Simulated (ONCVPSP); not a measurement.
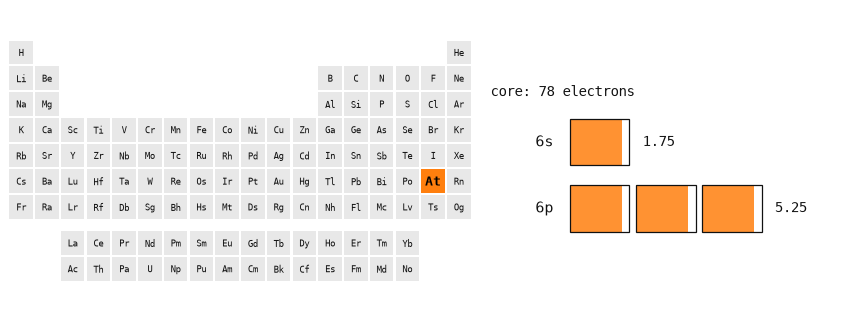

**Figure 1.** Left, the place of astatine in the periodic table; right, the valence shells of the reference configuration: a box for each of the 2l + 1 orbitals, shaded by the share of the shell that is filled, with the electron count at the right.

# Run report: At, pseudopotential generation

System: astatine (At, Z = 85), core [Xe] 4f14 5d10, reference valence 6s1.75 6p5.25, valence charge 7.
Method: ONCV potential, LDA (Perdew-Wang 92), fully relativistic, made with ONCVPSP 4.0.1.

### What the run reported

```
quantity                      value
 outcome        ended with an error
hardware  1 CPU thread, shared host
```

### What went wrong

The generator stopped with the message “optimize: ERROR ps0norm > uunorm, code will stop”. In words: the continuity conditions at rc already need more norm inside rc than the all-electron wave has, so norm conservation cannot be met. It was at work on the s channel when it stopped.

### The input
```
# ATOM AND REFERENCE CONFIGURATION
# atsym  z   nc   nv     iexc    psfile
  At 85.00   13    2  -001012      upf
#
#   n    l    f
    1    0    2.00
    2    0    2.00
    2    1    6.00
    3    0    2.00
    3    1    6.00
    3    2   10.00
    4    0    2.00
    4    1    6.00
    4    2   10.00
    4    3   14.00
    5    0    2.00
    5    1    6.00
    5    2   10.00
    6    0    1.75
    6    1    5.25
#
# PSEUDOPOTENTIAL AND OPTIMIZATION
# lmax
    2
#
#   l,   rc,      ep,       ncon, nbas, qcut
    0    1.40    0.00    4    8    6.10
    1    1.65    0.00    4    7    4.80
    2    1.70    0.44    4    7    5.20
#
# LOCAL POTENTIAL
# lloc, lpopt,  rc(5),   dvloc0
    4    5    1.35    0.00
#
# VANDERBILT-KLEINMAN-BYLANDER PROJECTORs
# l, nproj, debl
    0    1    3.20
    1    2    1.30
    2    2    2.60
#
# MODEL CORE CHARGE
# icmod, fcfact, rcfact
    1    0.45    0.00
#
# LOG DERIVATIVE ANALYSIS
# epsh1, epsh2, depsh
   -2.00    5.00    0.02
#
# OUTPUT GRID
# rlmax, drl
    6.00    0.01
#
# TEST CONFIGURATIONS
# ncnf
    4
# nvcnf
#   n    l    f
    2
    6    0    2.00
    6    1    5.00
#
    2
    6    0    2.00
    6    1    4.00
#
    2
    6    0    2.00
    6    1    3.00
#
    2
    6    0    2.00
    6    1    1.00
#
```

Command:
```bash
oncvpspr.x < At.dat > At.out
```

### The program's output (extracts)
```
ONCVPSP  (Optimized Norm-Conservinng Vanderbilt PSeudopotential)
relativistic version 4.0.1

#   n    l    f        energy (Ha)
    1    0    2.00    -3.5163663D+03
    2    0    2.00    -6.3692565D+02
    2    1    6.00    -5.1710277D+02    -6.1257901D+02
    3    0    2.00    -1.5536876D+02
    3    1    6.00    -1.2281921D+02    -1.4433910D+02
    3    2   10.00    -1.0031565D+02    -1.0484284D+02
    4    0    2.00    -3.6565944D+01
    4    1    6.00    -2.6347916D+01    -3.1731736D+01
    4    2   10.00    -1.7504394D+01    -1.8508124D+01
    4    3   14.00    -7.0373559D+00    -7.2761695D+00
    5    0    2.00    -6.8477963D+00
    5    1    6.00    -4.0098403D+00    -5.1157254D+00
    5    2   10.00    -1.4066548D+00    -1.5515059D+00
    6    0    1.75    -7.2615509D-01
    6    1    5.25    -2.2798790D-01    -3.4062558D-01

Reference configufation results
  iterations    24
  all-electron total energy (Ha)   -2.29154700D+04

Begin loop to  construct optimized pseudo wave functions
and semi-local pseudopoentials for all angular momenta

Calculating optimized projector #   1

 for l=   0

    Fraction of norm inside rc  0.175504
    Optimizing pswf for qcut=   6.09 a_B^-1,  ecut=  18.52 Ha

optimize: ERROR ps0norm > uunorm, code will stop
```

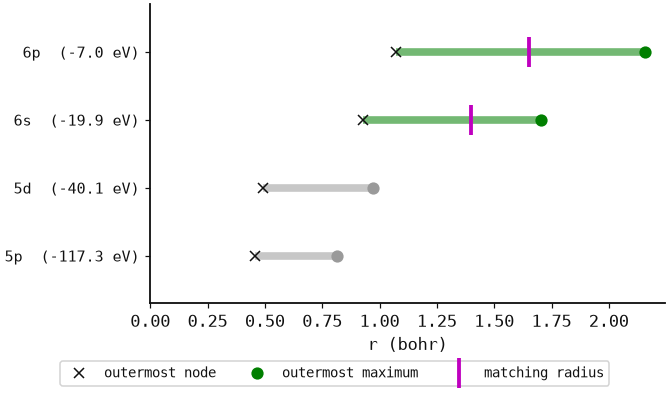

**Figure 2.** Outer shells of the all-electron reference atom: each bar runs from the outermost node (or the nucleus) to the outermost maximum of u(r); the tick is the radius chosen for the pseudo-wave. Shells without a tick have no pseudo-wave of their own. Levels, nodes and maxima are from ld1.x, scalar-relativistic.

- Radii against the shells: 6s: 1.40 bohr, between node and maximum; 6p: 1.65 bohr, between node and maximum.

The ONCVPSP run behind this lasted 0.3 s of wall time on one thread (processor not recorded).
